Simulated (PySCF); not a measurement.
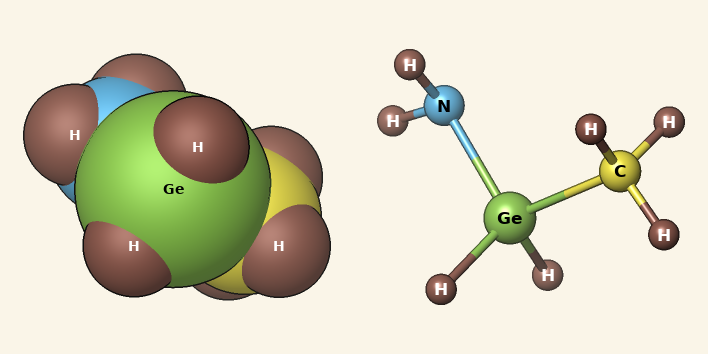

Two views of one molecule.

Computed geometry: PBE0-D4/def2-TZVP optimisation. No frequency run is at hand to confirm it as a minimum.

Describe the molecule.

The molecule is CH₇GeN. This geometry has C1 symmetry. Coordination: 1 Ge tetrahedral; 1 C tetrahedral; 1 N trigonal pyramidal.

The PBE0-D4/def2-TZVP relaxation behind this (10 atoms in its input) took 56 s of wall time on 4 threads of Intel Xeon at 2.5 GHz. The host was shared with other jobs, which can slow a run.
